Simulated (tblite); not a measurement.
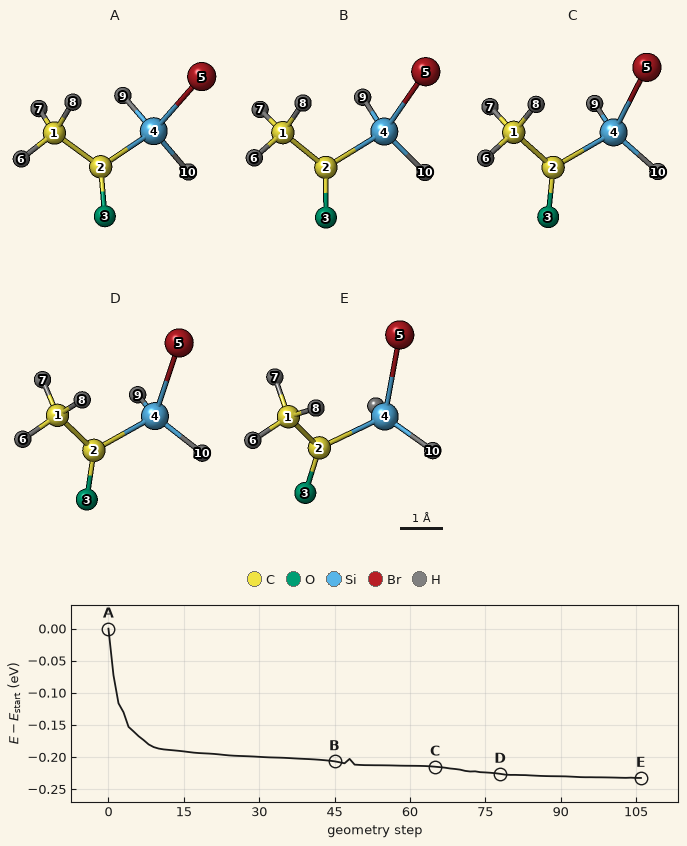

Frames of a relaxation of C₂H₅BrOSi, marked on the history of the run. A ball-and-stick model, seen at a tilt.

Method: tblite 0.8.0, GFN2-xTB geometry optimisation, gas phase. 

What happens along the run?

Answer. Over 106 geometry steps the energy falls by 0.232 eV. O3 moves most after the best rigid fit: 1.18 Å. Largest moves by element: O 1.18 Å, Br 1.10 Å, H 1.04 Å, C 0.38 Å, Si 0.10 Å. Some distances before and after: C2–Si4 1.852 → 1.924 Å, Si4–Br5 2.270 → 2.218 Å, C1–H7 1.124 → 1.090 Å, C1–H6 1.112 → 1.088 Å. Bond angles that change, for instance: Br5–Si4–H10 112.6° → 106.7°, C2–Si4–H9 105.6° → 110.4°, H6–C1–H8 114.6° → 109.9°. Among other motions, groups turn about C2–Si4 by about 75°. From step 0 to 45: O3 moves most (0.35 Å), energy −0.207 eV. From step 45 to 65: O3 moves most (0.26 Å), energy −0.008 eV. From step 65 to 78: H atoms move most (0.39 Å), energy −0.011 eV. From step 78 to 106: O3 moves most (0.45 Å), energy −0.006 eV.

```csv
step,"E − E(0), eV"
0,0.0000
1,-0.0725
2,-0.1162
3,-0.1302
4,-0.1529
5,-0.1600
6,-0.1674
7,-0.1735
8,-0.1803
9,-0.1844
10,-0.1868
15,-0.1911
20,-0.1945
25,-0.1979
30,-0.1996
35,-0.2011
40,-0.2032
45,-0.2066
50,-0.2122
55,-0.2128
61,-0.2136
66,-0.2157
71,-0.2215
76,-0.2244
81,-0.2277
86,-0.2293
91,-0.2300
96,-0.2313
101,-0.2319
106,-0.2325
```

Run time: the GFN2-xTB geometry optimisation behind this (10 atoms in its input) took 1.6 s of wall time on one thread of Intel Xeon at 2.5 GHz, with a peak memory of 0.18 GiB. The host was shared with other jobs, which can slow a run.
